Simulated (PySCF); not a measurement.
# C7H13O2P: vibronic structure

What do calculations give for the vibronic structure of C7H13O2P (`C=C[P@](=O)(O)C1CCCC1`)?

Programs: PySCF 2.14.0, with routines of our own; each step states its level. All values are computed. Atoms count from 0.

## 1. The starting structure

23 atoms, charge 0, multiplicity 1; geometry from: GFN2-xTB.

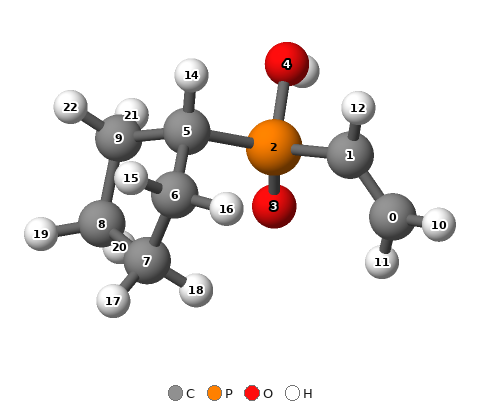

The starting geometry (carbon grey, phosphorus orange, oxygen red, hydrogen white).

## 2. Vibronic structure: TDDFT HF/6-31G*

What the job is given:

```
{"job": {"kind": "vib", "xc": "HF", "basis": "6-31G*", "tda": false}, "charge": 0, "multiplicity": 1}
C      2.855549    -1.215148    -0.762458
C      2.411575    -0.341018     0.121381
P      1.039361     0.766540    -0.323249
O      0.672128     0.755789    -1.743898
O      1.570715     2.230266     0.126934
C     -0.272519     0.468782     0.937826
C     -0.663856    -1.000225     0.970826
C     -1.514398    -1.155833    -0.287834
C     -2.228480     0.193843    -0.470542
C     -1.545257     1.179193     0.490268
H      3.669242    -1.894587    -0.562314
H      2.398868    -1.266596    -1.738125
H      2.830507    -0.239678     1.111685
H      1.712316     2.745096    -0.669982
H      0.106786     0.836699     1.893010
H     -1.257001    -1.203293     1.865848
H      0.202868    -1.663755     0.968045
H     -2.215789    -1.985389    -0.205988
H     -0.860816    -1.341802    -1.139194
H     -3.291854     0.113451    -0.244900
H     -2.126144     0.532731    -1.499474
H     -1.318232     2.129425     0.004191
H     -2.180321     1.382492     1.354999
```

Level: TDDFT HF/6-31G* vertical-gradient vibronic structure (displaced harmonic oscillators, Condon), gas phase.

Launch:

```bash
$ OMP_NUM_THREADS=1 python excited_run.py task.json out
```

The driver reads the jobs from task.json and runs them one after another.

The program printed:

```text
final grid: 85168 points
cycle   1  E = -762.9094183308  dE =  2.687e+00  |g| = 8.936e-01  |ddm| = 4.294e+00
cycle   2  E = -763.0492697527  dE = -1.399e-01  |g| = 5.753e-01  |ddm| = 1.299e+00
cycle   3  E = -763.1139999951  dE = -6.473e-02  |g| = 1.058e-01  |ddm| = 5.330e-01
cycle   4  E = -763.1170749794  dE = -3.075e-03  |g| = 2.887e-02  |ddm| = 1.458e-01
cycle   5  E = -763.1172592810  dE = -1.843e-04  |g| = 6.363e-03  |ddm| = 2.956e-02
cycle   6  E = -763.1172699969  dE = -1.072e-05  |g| = 1.134e-03  |ddm| = 7.754e-03
cycle   7  E = -763.1172706394  dE = -6.425e-07  |g| = 3.940e-04  |ddm| = 2.337e-03
cycle   8  E = -763.1172707035  dE = -6.411e-08  |g| = 1.321e-04  |ddm| = 6.379e-04
cycle   9  E = -763.1172707157  dE = -1.225e-08  |g| = 4.748e-05  |ddm| = 2.920e-04
cycle  10  E = -763.1172707172  dE = -1.460e-09  |g| = 1.350e-05  |ddm| = 1.112e-04
cycle  11  E = -763.1172707173  dE = -1.573e-10  |g| = 5.403e-06  |ddm| = 3.422e-05
converged SCF energy = -763.1172707173

Singlet excitations (eV, f): 7.824 (0.5264)  8.093 (0.0051)  9.561 (0.0180)  9.803 (0.0019)  10.087 (0.0011)  10.262 (0.0283)

State S1  7.8241 eV  f = 0.52642  H->L 0.92
  relaxed dipole 2.653 D, largest gradient of the excitation energy 0.1390 Eh/bohr
  mode    cm-1        S   lambda/meV  Raman
   50   1673.0    3.8253     793.5   1.000
   45   1382.8    0.2153      36.9   0.038
   11    330.9    0.6567      26.9   0.007
    3     64.9    3.3401      26.9   0.001
   23    913.9    0.0926      10.5   0.007
   13    453.0    0.1707       9.6   0.003
    5    143.2    0.4903       8.7   0.001
   61   3081.6    0.0227       8.7   0.020
   29   1020.0    0.0437       5.5   0.004
    6    180.7    0.2077       4.7   0.001
   60   3064.6    0.0067       2.5   0.006
   18    735.7    0.0269       2.5   0.001
  reorganisation energy 0.9539 eV, total S 9.493, 0-0 6.8702 eV
  absorption maximum 7.763 eV, width 0.938 eV

State S3  9.5612 eV  f = 0.01796  H-1->L+1 0.53, H-1->L+3 0.10
  relaxed dipole 0.752 D, largest gradient of the excitation energy 0.1250 Eh/bohr
  mode    cm-1        S   lambda/meV  Raman
   12    386.9    9.4954     455.5   0.991
    7    186.0   10.0246     231.2   0.242
   17    712.2    1.7802     157.2   0.629
   39   1252.7    0.9145     142.0   1.000
   13    453.0    2.5099     141.0   0.359
    4    133.8    7.6815     127.4   0.096
   40   1264.7    0.6556     102.8   0.731
   19    791.7    0.7259      71.3   0.317
   16    640.9    0.6351      50.5   0.182
    3     64.9    6.1665      49.6   0.018
    5    143.2    2.6756      47.5   0.038
    9    250.6    1.3811      42.9   0.060
  reorganisation energy 1.8716 eV, total S 52.932, 0-0 7.6896 eV

State S6  10.2620 eV  f = 0.02831  H-2->L 0.48, H-1->L 0.09
  relaxed dipole 2.812 D, largest gradient of the excitation energy 0.1100 Eh/bohr
  mode    cm-1        S   lambda/meV  Raman
   39   1252.7    1.0103     156.9   0.756
   50   1673.0    0.7488     155.3   1.000
   11    330.9    3.4692     142.3   0.181
    5    143.2    7.7563     137.7   0.076
    3     64.9   16.3773     131.8   0.033
   40   1264.7    0.6091      95.5   0.465
   18    735.7    0.7041      64.2   0.182
   19    791.7    0.6162      60.5   0.184
    6    180.7    2.6400      59.1   0.041
    9    250.6    1.6840      52.3   0.050
    8    235.7    1.2302      36.0   0.033
   27    979.3    0.1690      20.5   0.077
  reorganisation energy 1.1992 eV, total S 38.436, 0-0 9.0628 eV

State T1  3.7283 eV  f = 0.00000  H->L 0.86
  relaxed dipole 2.636 D, largest gradient of the excitation energy 0.1532 Eh/bohr
  mode    cm-1        S   lambda/meV  Raman
   50   1673.0    4.6779     970.3   1.000
   45   1382.8    0.3317      56.9   0.048
   11    330.9    0.6737      27.6   0.006
    3     64.9    2.6315      21.2   0.001
   13    453.0    0.2830      15.9   0.004
   61   3081.6    0.0380      14.5   0.028
   37   1224.3    0.0656      10.0   0.008
   10    315.3    0.0963       3.8   0.001
   27    979.3    0.0306       3.7   0.002
   60   3064.6    0.0090       3.4   0.006
    7    186.0    0.0823       1.9   0.000
   25    968.1    0.0095       1.1   0.001
  reorganisation energy 1.1370 eV, total S 9.102, 0-0 2.5912 eV
  absorption maximum 3.675 eV, width 0.948 eV
```

Wall time 80 s (1 thread of Arm Neoverse V1, shared host); peak memory 0.84 GiB.

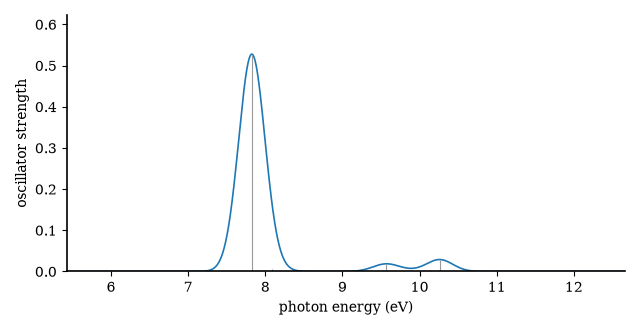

Absorption lines of the singlets. Lines are broadened to a width of 0.40 eV (Gaussian).

## 3. Summary of results

| quantity | value |
| --- | --- |
| S1: vertical, reorganisation, 0-0, total S (step 2, TDDFT HF/6-31G*, modes from GFN2-xTB) | 7.82, 0.95, 6.87 eV; 9.5 |
| S3: vertical, reorganisation, 0-0, total S (step 2, TDDFT HF/6-31G*, modes from GFN2-xTB) | 9.56, 1.87, 7.69 eV; 52.9 |
| S6: vertical, reorganisation, 0-0, total S (step 2, TDDFT HF/6-31G*, modes from GFN2-xTB) | 10.26, 1.20, 9.06 eV; 38.4 |

In words: In step 2 the harmonic model is doubtful. Where the total S runs above about 15, the geometry moves far on excitation and the harmonic model is stretched, so its 0-0 value is in doubt. The vibronic model keeps the ground-state modes (from xTB) and shifts them along the gradient alone, so it can miss much of the relaxation that a full optimisation finds.
